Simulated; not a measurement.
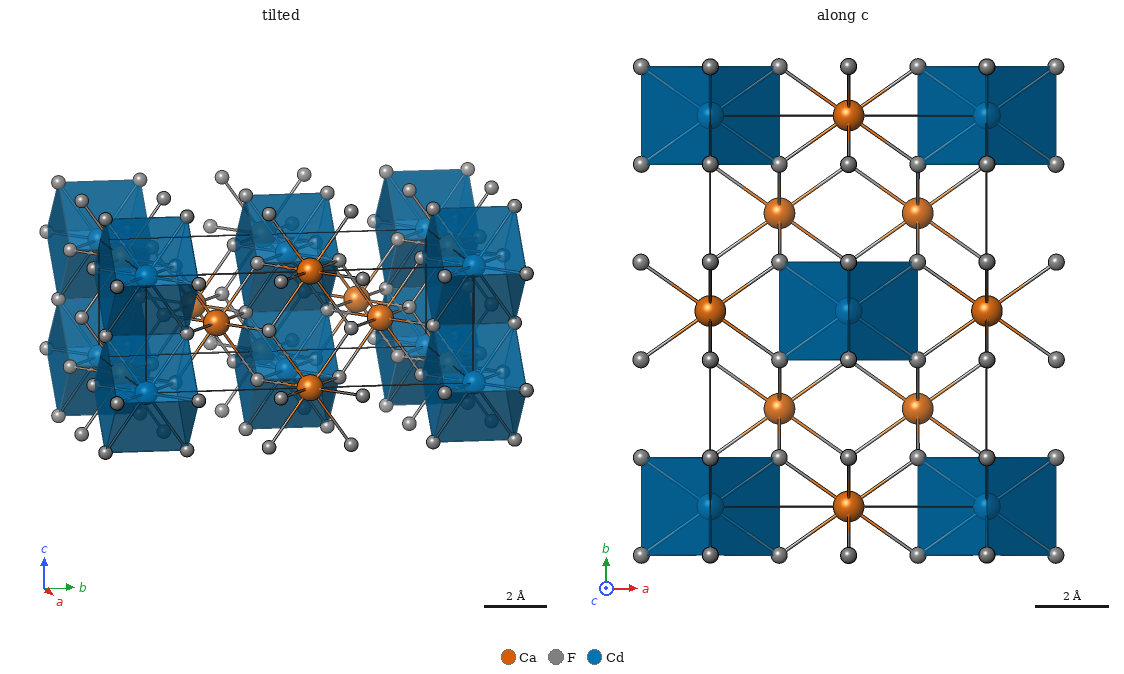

This polyhedral model is shown slightly off an axis and along the c axis. Thin lines show the conventional unit cell, with boundary atoms drawn in all their periodic places. Some atoms of the next cells are drawn as well.

Ca3CdF8, space group Cmmm (No. 65), a = 7.679 Å, b = 10.854 Å, c = 3.835 Å, α = 90.00°, β = 90.00°, γ = 90.00°. It goes back to a structure type filled with these elements by a generator (whether the compound takes this form wasn't checked). Earlier steps of the study, as a rule a relaxation of our own, may have changed the cell and positions, so they can lie some per cent off the listed ones. The program was used for an electronic-structure calculation on it.

This one geometry was computed with an electronic-structure code (DFT, plane waves, PAW) at five levels of theory: r2SCAN, PBE with spin-orbit coupling, PBE0, PBE and HSE06. It was relaxed beforehand with r2SCAN.

Which level gives the highest pressure at this volume, and what does that say about its equilibrium volume?

Highest: PBE with spin-orbit coupling (3.9 GPa) and PBE (3.9 GPa), which points to the largest equilibrium volume. Lowest, with the smallest volume: r2SCAN (0.0 GPa). Levels within 0.5 GPa of each other can't be told apart.

How does the band gap change with the level of theory?

PBE with spin-orbit coupling: a gap of 5.32 eV, indirect; PBE: a gap of 5.33 eV, indirect; r2SCAN: a gap of 6.02 eV, indirect; HSE06: a gap of 7.44 eV, indirect; PBE0: a gap of 8.21 eV, indirect.

Collect the results in a table.

| level | cutoff (eV) | k-mesh of the run's cell | gap (eV) | pressure (GPa) |
| --- | --- | --- | --- | --- |
| r2SCAN | 500 | 4×4×6 | 6.02 | 0.0 |
| PBE with spin-orbit coupling | 420 | 4×4×6 | 5.32 | 3.9 |
| PBE0 | 420 | 2×2×4 | 8.21 | 1.3 |
| PBE | 420 | 4×4×6 | 5.33 | 3.9 |
| HSE06 | 420 | 2×2×4 | 7.44 | 1.5 |

Gaps are taken on the k-mesh, the band path or extra points of each run.

Time and hardware: 5 timed runs behind this (inputs of 12 atoms) took 5.2 to 34 s of wall time each (median 8.5 s), on one NVIDIA H100 GPU, with 2 threads of AMD EPYC 7R13 (Zen 3). Of these: r2SCAN single point, 5.2 s; PBE band structure, 6.5 s; HSE06 single point, 25 s; PBE0 single point, 34 s. The times give a sense of scale, and aren't a controlled comparison. The hosts were shared, so the times are rough. The program was a development build.
